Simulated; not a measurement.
# The 5-layer graphene (ABC) between two gates

Aim: charge, voltage and capacitance of the 5-layer graphene (ABC) in a field-effect set-up.

Program: an electronic-structure code. Level of theory: plane-wave DFT, PBE-D3(BJ), built-in PAW. Results are calculated unless marked as measured.

## (1) The structure

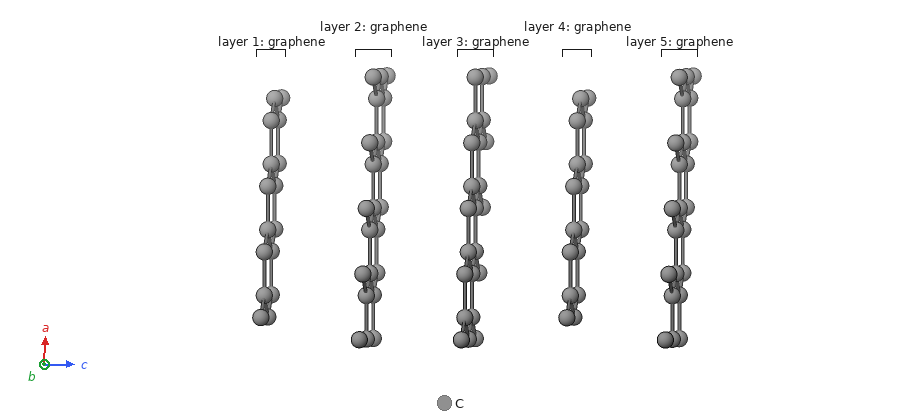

The cell as given, from the side, with the c axis across the page (carbon grey). 4×2×1 cells are drawn. Bonds to atoms that aren't drawn are left out. Some periodic images of atoms are drawn too.

The cell holds 10 atoms: 10 C. Cell: a = 2.467 Å, b = 2.467 Å, c = 57.800 Å, α = 90.0°, β = 90.0°, γ = 120.0°. Regions: layer 1: graphene, 2 atoms (2 C); layer 2: graphene, 2 atoms (2 C); layer 3: graphene, 2 atoms (2 C); layer 4: graphene, 2 atoms (2 C); layer 5: graphene, 2 atoms (2 C). Vacuum lies along c.

## (2) Relaxation

The starting cell is a guess, so the in-plane lattice and the atoms are relaxed first, with the slab cut off from its images along the normal.

The input, input.yaml:

```yaml
crystal:
  lattice:
    - [2.467, 0.0, 0.0]
    - [-1.2335, 2.1364846711, 0.0]
    - [0.0, 0.0, 57.8000000014]
  atoms:
    - { symbol: C, position: [0.6666666667, 0.3333333333, 0.384083045] }
    - { symbol: C, position: [0.3333333333, 0.6666666667, 0.384083045] }
    - { symbol: C, position: [0.0, 0.0, 0.4420415225] }
    - { symbol: C, position: [0.6666666667, 0.3333333333, 0.4420415225] }
    - { symbol: C, position: [0.3333333333, 0.6666666667, 0.5] }
    - { symbol: C, position: [0.0, 0.0, 0.5] }
    - { symbol: C, position: [0.6666666667, 0.3333333333, 0.5579584775] }
    - { symbol: C, position: [0.3333333333, 0.6666666667, 0.5579584775] }
    - { symbol: C, position: [0.0, 0.0, 0.615916955] }
    - { symbol: C, position: [0.6666666667, 0.3333333333, 0.615916955] }
  periodic: [true, true, false]
kpoints:
  mp_grid: { grid: [18, 18, 1] }
hamiltonian:
  xc: pbe
  dispersion: d3bj
scf:
  occupations: { method: fermi_dirac, width: 0.05 }
  convergence: { dr2_threshold: 1.0e-09 }
relax:
  f_tol: 0.004
  max_steps: 90
  cell: {}
output:
  write_potential: true
  write_density: true
  volumetric_format: npy
```

Run with:

```sh
> dft run input.yaml --threads 8 --pin off --max-ram 12288MiB --backend cpu --events-out ev --progress --plain --runs-dir out
```

Numbers of over 12 decimals in the logs are rounded to 6 here.

The program printed:

```text
Warning: relax.cell: scf.convergence.dr2_threshold = 1e-9 eV is looser than the 1.82628387784e-10 eV advised for a relaxation that steers and ends on the stress (1e-10 eV for each atom of the cell: 10, times the square of relax.cell.stress_2d_tol = 0.05 N/m over 23.4 Å (the atoms' height at the walk's start and 5 Å past either face), 2.137e-2 GPa, over a crystal's default 0.05). What an SCF threshold leaves in a stress goes as its square root, and in the free energy as the threshold itself, and one threshold admits the most on a small cell: [figures from the program's tests cut] Set scf.convergence.dr2_threshold to 1.82628387784e-10 eV or tighter. [rest of the remark cut]
Engine: dft, x86_64-unknown-linux-gnu
Pseudopotentials: kind: paw
Pseudopotential: C, paw, valence charge 4, recommended cutoff 420 eV (normal), C.paw
Functional definition: PBE
  parameter kappa = 0.804
  parameter beta = 0.066725
  exchange = pbe_x(kappa = kappa, mu = beta*pi^2/3)
  correlation = pbe_c(beta = beta)
Crystal: 10 atoms, lattice volume = 304.647 Å³
Basis set: ecut = 420 eV, 5743 PW (Γ), exchange–correlation on 36×36×800 points (8 copies of the dense FFT grid, shifted against one another)
Bands: 30, of which v1, the nominal top of the filled ones, is band 20 counted from 1 (19 counted from 0)
Symmetry: 12 space group operations
Space group: P-3m1 (ITA 164), of the structure as read, at distance tolerance 6.7e-5 Å
k-points: 37 of 324
Non-local potential: C, projectors of the file, l = 0: 2, l = 1: 2, l = 2: 1
PAW form: soft (Blöchl's): semilocal exchange-correlation on the pseudo side does not see the compensation charge
PAW one-centre angular grid: C, 110 points (default); XC on 64 Gauss nodes
Initial density: superposition of atomic densities (neutral atoms: chi_scale 0, normalization atom), corrected by the library's trained network
Initial wavefunctions: pseudopotential atomic-orbital guess
Functional: x = pbe(κ = 0.804, μ = 0.219515), c = pbe(β = 0.066725)
SCF iter   1: F=—  HF=-2510.727837 eV  |F-HF|=—  |Δ(HF+E_count)|=         —  Δρ=1.57e-3  dr2=7.86e-3  ethr=1.77e-3  ⟨swp⟩=22.3  Hψ=11768  notcnv=0  defer=26
preconditioner: auto → LDOS  [metal: Δε(μ)=0.337 eV  Ē_g=15.158 eV  σ=0.050 eV  W_gap=0.50  n_scr=34 (ndim 8)  ℏωp=13.5 eV  f_vac=0.701  D(μ)=0.13/eV (n_scr^D=4)  β→1.0]
SCF iter   2: F=—  HF=-2510.729615 eV  |F-HF|=—  |Δ(HF+E_count)|=   1.78e-3  Δρ=6.84e-4  dr2=5.13e-3  ethr=1.96e-5  ⟨swp⟩=4.4  Hψ=3311  notcnv=0  defer=147
SCF iter   3: F=—  HF=-2510.728347 eV  |F-HF|=—  |Δ(HF+E_count)|=   1.27e-3  Δρ=2.97e-4  dr2=1.19e-3  ethr=1.28e-5  ⟨swp⟩=3.6  Hψ=2283  notcnv=0  defer=146
SCF iter   4: F=—  HF=-2510.728077 eV  |F-HF|=—  |Δ(HF+E_count)|=   2.70e-4  Δρ=8.27e-5  dr2=3.77e-5  ethr=2.98e-6  ⟨swp⟩=2.9  Hψ=1782  notcnv=0  defer=141
SCF iter   5: F=—  HF=-2510.728127 eV  |F-HF|=—  |Δ(HF+E_count)|=   4.95e-5  Δρ=3.56e-5  dr2=2.56e-5  ethr=9.43e-8  ⟨swp⟩=3.0  Hψ=2136  notcnv=0  defer=141
SCF iter   6: F=—  HF=-2510.728126 eV  |F-HF|=—  |Δ(HF+E_count)|=   6.18e-7  Δρ=6.36e-6  dr2=2.03e-7  ethr=6.39e-8  ⟨swp⟩=2.8  Hψ=1693  notcnv=0  defer=141
SCF iter   7: F=—  HF=-2510.728003 eV  |F-HF|=—  |Δ(HF+E_count)|=   1.23e-4  Δρ=2.52e-6  dr2=1.33e-8  ethr=5.08e-10  ⟨swp⟩=3.3  Hψ=2301  notcnv=0  defer=142
SCF iter   8: F=—  HF=-2510.728003 eV  |F-HF|=—  |Δ(HF+E_count)|=   1.79e-7  Δρ=8.86e-7  dr2=2.14e-9  ethr=3.32e-11  ⟨swp⟩=3.0  Hψ=2061  notcnv=0  defer=142
SCF iter   9: F=-2510.728003 eV  HF=-2510.728003 eV  |F-HF|=8.19e-12  |Δ(HF+E_count)|=   2.58e-9  Δρ=3.02e-7  dr2=2.50e-10  ethr=2.50e-12  ⟨swp⟩=10.1  Hψ=7172  notcnv=0
SCF 1 converged in 9 iterations: F = -2510.728003 eV  dr2 = 2.50e-10
  greatest PAW one-centre occupation: 0.672 electrons in one spin orbital (limit 2), on the C atom at site 9 (counted from 0), in its partial waves of l = 0
relax step   1: F+E_penalty+E_count = -2510.72800303 eV  Δ(F+E_penalty+E_count) = +0.000e0 eV  max|allowed force component| = 2.136e-2 eV/Å  Δτ_max = 0.0000 Å  P = -1.719 N/m  Ω = 304.647 Å³  fix = [c, alpha, beta]  reactions: c +0.000 N/m  (9 SCF iters, accepted)
Crystal: 10 atoms, lattice volume = 304.310 Å³
Basis set: ecut = 420 eV, 5731 PW (Γ), exchange–correlation on 36×36×800 points (8 copies of the dense FFT grid, shifted against one another)
Initial density: handed on by an earlier stage of this run
Initial wavefunctions: those handed on with the density
iter 1 solved again at ethr=4.42e-4 eV; its pass at ethr=3.10e-3 eV (dr2=1.77e-1 eV) is discarded
SCF iter   1: F=—  HF=-2510.778381 eV  |F-HF|=—  |Δ(HF+E_count)|=         —  Δρ=8.24e-3  dr2=1.73e-1  ethr=4.42e-4  ⟨swp⟩=2.6  Hψ=8582  notcnv=0  defer=1
preconditioner: auto → LDOS  [metal: Δε(μ)=0.290 eV  Ē_g=15.127 eV  σ=0.050 eV  W_gap=0.50  n_scr=34 (ndim 8)  ℏωp=13.5 eV  f_vac=0.699  D(μ)=0.13/eV (n_scr^D=4)  β→1.0]
SCF iter   2: F=—  HF=-2510.831753 eV  |F-HF|=—  |Δ(HF+E_count)|=   5.34e-2  Δρ=5.33e-3  dr2=3.61e-1  ethr=4.32e-4  ⟨swp⟩=5.1  Hψ=3655  notcnv=0  defer=72
SCF iter   3: F=—  HF=-2510.728731 eV  |F-HF|=—  |Δ(HF+E_count)|=   1.03e-1  Δρ=7.22e-4  dr2=4.06e-3  ethr=4.32e-4  ⟨swp⟩=4.3  Hψ=2472  notcnv=0  defer=136
SCF iter   4: F=—  HF=-2510.728603 eV  |F-HF|=—  |Δ(HF+E_count)|=   1.29e-4  Δρ=3.86e-4  dr2=2.67e-3  ethr=1.01e-5  ⟨swp⟩=3.3  Hψ=2510  notcnv=0  defer=140
SCF iter   5: F=—  HF=-2510.728001 eV  |F-HF|=—  |Δ(HF+E_count)|=   6.02e-4  Δρ=1.62e-4  dr2=7.97e-5  ethr=6.66e-6  ⟨swp⟩=2.6  Hψ=1651  notcnv=0  defer=140
SCF iter   6: F=—  HF=-2510.728086 eV  |F-HF|=—  |Δ(HF+E_count)|=   8.51e-5  Δρ=7.00e-5  dr2=4.43e-6  ethr=1.99e-7  ⟨swp⟩=3.1  Hψ=2181  notcnv=0  defer=140
SCF iter   7: F=—  HF=-2510.728085 eV  |F-HF|=—  |Δ(HF+E_count)|=   1.15e-6  Δρ=1.68e-5  dr2=8.15e-7  ethr=1.11e-8  ⟨swp⟩=2.8  Hψ=1984  notcnv=0  defer=140
SCF iter   8: F=—  HF=-2510.727961 eV  |F-HF|=—  |Δ(HF+E_count)|=   1.23e-4  Δρ=3.74e-6  dr2=5.18e-8  ethr=2.04e-9  ⟨swp⟩=2.4  Hψ=1825  notcnv=0  defer=140
SCF iter   9: F=—  HF=-2510.727962 eV  |F-HF|=—  |Δ(HF+E_count)|=   3.92e-8  Δρ=8.87e-7  dr2=2.35e-9  ethr=1.29e-10  ⟨swp⟩=3.2  Hψ=2035  notcnv=0  defer=140
SCF iter  10: F=-2510.727962 eV  HF=-2510.727962 eV  |F-HF|=7.11e-10  |Δ(HF+E_count)|=   2.59e-8  Δρ=3.21e-7  dr2=2.46e-10  ethr=2.50e-12  ⟨swp⟩=10.4  Hψ=7201  notcnv=0
SCF 2 converged in 10 iterations: F = -2510.727962 eV  dr2 = 2.46e-10
  greatest PAW one-centre occupation: 0.672 electrons in one spin orbital (limit 2), on the C atom at site 7 (counted from 0), in its partial waves of l = 0
[...]
SCF iter   7: F=—  HF=-2510.729330 eV  |F-HF|=—  |Δ(HF+E_count)|=   1.24e-4  Δρ=4.91e-6  dr2=4.61e-8  ethr=2.96e-9  ⟨swp⟩=3.1  Hψ=1898  notcnv=0  defer=147
SCF iter   8: F=—  HF=-2510.729330 eV  |F-HF|=—  |Δ(HF+E_count)|=   1.43e-7  Δρ=1.31e-6  dr2=7.66e-9  ethr=1.15e-10  ⟨swp⟩=2.9  Hψ=1957  notcnv=0  defer=147
SCF iter   9: F=-2510.729330 eV  HF=-2510.729330 eV  |F-HF|=1.42e-9  |Δ(HF+E_count)|=   1.19e-8  Δρ=2.92e-7  dr2=1.58e-10  ethr=2.50e-12  ⟨swp⟩=9.0  Hψ=8296  notcnv=0
SCF 3 converged in 9 iterations: F = -2510.729330 eV  dr2 = 1.58e-10
  greatest PAW one-centre occupation: 0.673 electrons in one spin orbital (limit 2), on the C atom at site 9 (counted from 0), in its partial waves of l = 0
relax step   3: F+E_penalty+E_count = -2510.72932977 eV  Δ(F+E_penalty+E_count) = -1.327e-3 eV  max|allowed force component| = 3.086e-3 eV/Å  Δτ_max = 0.0300 Å  P = -0.067 N/m  Ω = 304.196 Å³  energy of the carried Pulay correction = +4.191e-4 eV  fix = [c, alpha, beta]  reactions: c +0.000 N/m  (9 SCF iters, accepted)
[...]
relax step   4: F+E_penalty+E_count = -2510.72947508 eV  Δ(F+E_penalty+E_count) = -1.453e-4 eV  max|allowed force component| = 1.068e-3 eV/Å  Δτ_max = 0.0206 Å  P = +0.070 N/m  Ω = 304.162 Å³  energy of the carried Pulay correction = +4.507e-4 eV  fix = [c, alpha, beta]  reactions: c +0.000 N/m  (9 SCF iters, accepted)
[...]
relax step   5: F+E_penalty+E_count = -2510.72947193 eV  Δ(F+E_penalty+E_count) = +3.149e-6 eV  max|allowed force component| = 1.005e-3 eV/Å  Δτ_max = 0.0050 Å  P = +0.032 N/m  Ω = 304.174 Å³  energy of the carried Pulay correction = +4.402e-4 eV  fix = [c, alpha, beta]  reactions: c +0.000 N/m  (8 SCF iters, accepted)
Initial wavefunctions: pseudopotential atomic-orbital guess (no wavefunctions were taken with the density)
iter 1 solved again at ethr=4.27e-7 eV; its pass at ethr=3.10e-3 eV (dr2=1.71e-4 eV) is discarded
SCF iter   1: F=—  HF=-2510.729178 eV  |F-HF|=—  |Δ(HF+E_count)|=         —  Δρ=5.23e-6  dr2=1.32e-8  ethr=4.27e-7  ⟨swp⟩=6.5  Hψ=16409  notcnv=0  defer=3
eigensolver tolerance schedule: the retry pair's looser diagonalisation over-reported the residual by 12969.93 of it (diagonalisation noise at an unbounded share of the residual, at the tolerance the schedule requests for it); recorded, not acted on — ethr = c·dr2/N_el stays at c = 1.0e-1
preconditioner: auto → LDOS  [metal: Δε(μ)=0.318 eV  Ē_g=15.132 eV  σ=0.050 eV  W_gap=0.50  n_scr=34 (ndim 8)  ℏωp=13.5 eV  f_vac=0.700  D(μ)=0.13/eV (n_scr^D=4)  β→1.0]
SCF iter   2: F=—  HF=-2510.729064 eV  |F-HF|=—  |Δ(HF+E_count)|=   1.14e-4  Δρ=1.79e-6  dr2=6.33e-9  ethr=3.29e-11  ⟨swp⟩=5.1  Hψ=3647  notcnv=0  defer=2
SCF iter   3: F=—  HF=-2510.729064 eV  |F-HF|=—  |Δ(HF+E_count)|=   1.12e-9  Δρ=6.28e-7  dr2=1.21e-9  ethr=1.58e-11  ⟨swp⟩=2.4  Hψ=1963  notcnv=0  defer=2
SCF iter   4: F=—  HF=-2510.729064 eV  |F-HF|=—  |Δ(HF+E_count)|=  7.08e-10  Δρ=3.04e-7  dr2=1.80e-9  ethr=2.50e-12  ⟨swp⟩=21.2  Hψ=9694  notcnv=0
SCF iter   5: F=-2510.729064 eV  HF=-2510.729064 eV  |F-HF|=1.01e-10  |Δ(HF+E_count)|=  3.05e-10  Δρ=8.35e-8  dr2=7.94e-11  ethr=2.50e-12  ⟨swp⟩=7.8  Hψ=7119  notcnv=0
SCF 6 converged in 5 iterations: F = -2510.729064 eV  dr2 = 7.94e-11
relax step   6: F+E_penalty+E_count = -2510.72906355 eV  Δ(F+E_penalty+E_count) = +4.084e-4 eV  max|allowed force component| = 1.008e-3 eV/Å  Δτ_max = 0.0000 Å  P = +0.017 N/m  Ω = 304.174 Å³  fix = [c, alpha, beta]  reactions: c +0.000 N/m  stress off target by 1.71e-2 N/m on what of the cell is left free  SCF on the basis re-selected at this cell (its energy is not comparable with the rows above)  (5 SCF iters)
basis re-selected at this cell: Δ(F+E_penalty+E_count) = +4.084e-4 eV, ΔP = -0.015 N/m vs the last step (what re-selecting the basis moved, of the pressure what is left beyond the Pulay correction that the steps carried, after the strain that the cell walked since its last selection, with what the two solves' SCF thresholds leave and, on support functions, any second-order correction that the steps lacked; it is no m [...]
WARN: The output density's exchange-correlation potential varies sharply where the density is thin. Do not read a vacuum level from v_tot or v_xc, or from such a field of the output density. On a cell that repeats whose density bears no net charge and no dipole along the vacuum's axis use v_es (v_loc + v_h of the components); under efield.dipole_correction with no amplitude use v_es + v_field, which holds any externa [...]
SCF converged after 5 iterations
Free energy (F): -2510.729064 eV
Harris-Foulkes:  -2510.729064 eV  (|F-HF|=1.01e-10)
Internal energy: -2510.728148 eV  (E = F + TS)
E sigma→0 (E₀):  -2510.728606 eV
Entropy (-TS):   -0.000915 eV (-0.092 meV/atom)
Fermi energy:    -4.275750 eV
--- Per-component energies (eV) ---
  E_band       = -536.759577
  E_kinetic    = 909.203967
  E_local      = -246895.308140  (includes V_loc(G=0)·N_el)
  E_nonlocal   = 273.028275
  E_hartree    = 122919.379390
  E_xc         = -480.075469
  E_vxc        = -594.402483  (∫ρ·V_xc dr)
  E_paw        = -993.444976  (= ΣΔE_a)
  E_vpaw       = -68.041232  (= ΣTr[D̂ρ^β])
  E_aug_tail   = 0.000074  (compensation charges beyond the density's cutoff)
  E_ewald      = 121757.892323
  E_disp       = -1.403592  (pairwise vdW)
  E_smearing   = -0.000915  (= −TS)
  E_closure    = -0.000000  (closes the sum)
  Σ components = -2510.729064   (vs F -2510.729064, Δ=0.00e0)
--- Forces (eV/Å), atoms counted from 1 ---
  atom   1  C     -0.00000000     0.00000000    -0.00040606
  atom   2  C      0.00000000    -0.00000000     0.00041190
  atom   3  C     -0.00000000     0.00000000    -0.00100785
  atom   4  C      0.00000000    -0.00000000     0.00079906
  atom   5  C     -0.00000000     0.00000000    -0.00095324
  atom   6  C      0.00000000    -0.00000000     0.00095324
  atom   7  C     -0.00000000     0.00000000    -0.00079906
  atom   8  C      0.00000000    -0.00000000     0.00100785
  atom   9  C     -0.00000000     0.00000000    -0.00041190
  atom  10  C      0.00000000    -0.00000000     0.00040606
  max |Σ_I F_I| component: 4.44e-16 eV/Å
--- 2D stress c σ (N/m, compression-positive) ---
        0.017057      -0.000000      -0.000000
       -0.000000       0.017057      -0.000000
       -0.000000      -0.000000       0.000000
  P = ½ c Tr σ = 0.0171 N/m
--- Band table (eV; the first three rows and the last of 37) ---
  k-point 0: bands = [... 16 lower, -7.3020, -7.3020, -7.3002, -7.3002, -0.7255, -0.6863, 0.1831, 0.2243, ... 6 higher]
  k-point 1: bands = [... 16 lower, -7.4687, -7.4629, -7.4577, -7.4546, -0.6275, -0.5877, 0.2825, 0.3255, ... 6 higher]
  k-point 2: bands = [... 16 lower, -7.8874, -7.8794, -7.8723, -7.8676, -0.3335, -0.2922, 0.5803, 0.6294, ... 6 higher]
  k-point 36: bands = [... 16 lower, -4.6173, -4.6017, -4.5940, -4.2755, -4.2755, -3.9640, -3.9640, -3.9639, ... 6 higher]
  the weakly bound empty levels are not read free of the cell's end (no_gap_told)
--- Relaxed structure (5 steps of the walk, 4 accepted, 1 SCFs on fresh bases) ---
  F+E_penalty+E_count = -2510.72906355 eV   max|allowed force component| = 1.008e-3 eV/Å   (the final SCF, on the basis selected at the relaxed cell)
  cell:  # Å, volume = 304.1736 Å³
    - [2.465083, 0.0, 0]
    - [-1.232541, 2.134824, 0]
    - [0, 0, 57.8000000014]
  atoms:
    - { symbol: C, position: [0.666667, 0.333333, 0.383130] }
    - { symbol: C, position: [0.333333, 0.666667, 0.383120] }
    - { symbol: C, position: [5.9211894662777065e-18, 1.110223024649391e-17, 0.441703] }
    - { symbol: C, position: [0.666667, 0.333333, 0.441684] }
    - { symbol: C, position: [0.333333, 0.666667, 0.500010] }
    - { symbol: C, position: [5.9211894662776965e-18, 1.1102230246493897e-17, 0.499990] }
    - { symbol: C, position: [0.666667, 0.333333, 0.558316] }
    - { symbol: C, position: [0.333333, 0.666667, 0.558297] }
    - { symbol: C, position: [5.921189466277697e-18, 1.1102230246493893e-17, 0.616880] }
    - { symbol: C, position: [0.666667, 0.333333, 0.616870] }
```

Run time: 35 s. Hardware: 8 threads of Intel Xeon Platinum 8259CL at 2.50GHz (Skylake/Cascade Lake), shared host; peak memory 1.1 GiB; 4.3 min of CPU time.

Relaxation path:

```csv
step,energy less that of the first step (eV),largest force component (eV/Å),volume (Å³)
1,0.0000,0.0214,304.65
2,0.0000,0.0218,304.31
3,-0.0013,0.0031,304.20
4,-0.0015,0.0011,304.16
5,-0.0015,0.0010,304.17
6*,-0.0011,0.0010,304.17
```

Relaxation steps marked * repeat the geometry before them on a plane-wave basis chosen anew for their cell, so energy and pressure can jump there. Relaxation step 2 was tried and not accepted.

Forces are held to the 12 operations that the run works with; a distortion that breaks them can't arise in this run.

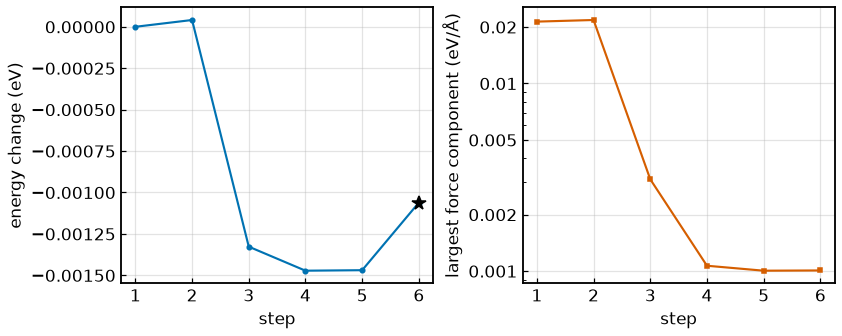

Energy and largest force along the relaxation. Stars mark steps on a basis chosen anew.

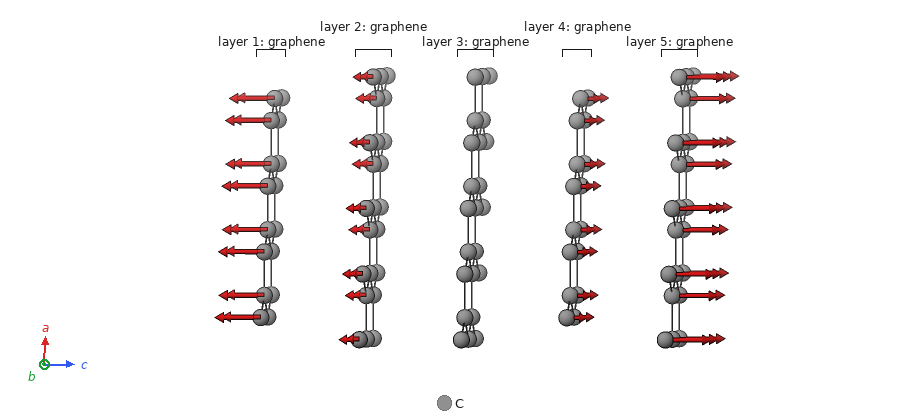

Displacements in the relaxation, exaggerated, measured against the changing cell; the longest in the cell stands for 0.06 Å. Bonds to atoms that aren't drawn are left out. 4×2×1 cells are drawn. Some periodic images of atoms are drawn too.

```csv
cell as run,before,after,change
a (Å),2.467,2.465,-0.1 %
b (Å),2.467,2.465,-0.1 %
```

The atoms that moved most (Å, along periodic axes as changes of fractional coordinates times the final cell, across vacuum about the mean position):

```csv
atom,dx,dy,dz,length
C9,0.000,0.000,0.056,0.056
C2,0.000,0.000,-0.056,0.056
C10,0.000,0.000,0.055,0.055
C1,0.000,0.000,-0.055,0.055
C7,0.000,0.000,0.021,0.021
C4,0.000,0.000,-0.021,0.021
C8,0.000,0.000,0.020,0.020
C3,0.000,0.000,-0.020,0.020
```

Final coordinates:

```cif
data_structure
_symmetry_space_group_name_H-M 'P 1'
_symmetry_Int_Tables_number 1
_cell_length_a 2.4651
_cell_length_b 2.4651
_cell_length_c 57.8000
_cell_angle_alpha 90.000
_cell_angle_beta 90.000
_cell_angle_gamma 120.000
_cell_volume 304.17
loop_
_atom_site_label
_atom_site_type_symbol
_atom_site_fract_x
_atom_site_fract_y
_atom_site_fract_z
_atom_site_occupancy
C1 C 0.66667 0.33333 0.38313 1
C2 C 0.33333 0.66667 0.38312 1
C3 C 0.00000 0.00000 0.44170 1
C4 C 0.66667 0.33333 0.44168 1
C5 C 0.33333 0.66667 0.50001 1
C6 C 0.00000 0.00000 0.49999 1
C7 C 0.66667 0.33333 0.55832 1
C8 C 0.33333 0.66667 0.55830 1
C9 C 0.00000 0.00000 0.61688 1
C10 C 0.66667 0.33333 0.61687 1
```

Numbers from this step:

| Quantity | Value |
| --- | --- |
| energy at zero smearing | -2510.7286 eV |

The lattice constant a goes from 2.467 to 2.465 Å.

[end of part 1 of 4]

[Logs are printed without paths, hosts, clocks, repeated set-up lines and the standing remarks that a program may print on its own settings, such as how far it seeks lower states.]

[Hosts, paths, dates, database ids (printed as entryN), source tags and the programs' standing remarks are cut or masked in the printed files.]

[Maps of the electrostatic potential energy from the program leave out the sawtooth potential of an applied field or a dipole correction, so their vacuum need not be flat; planar profiles and work functions include it.]
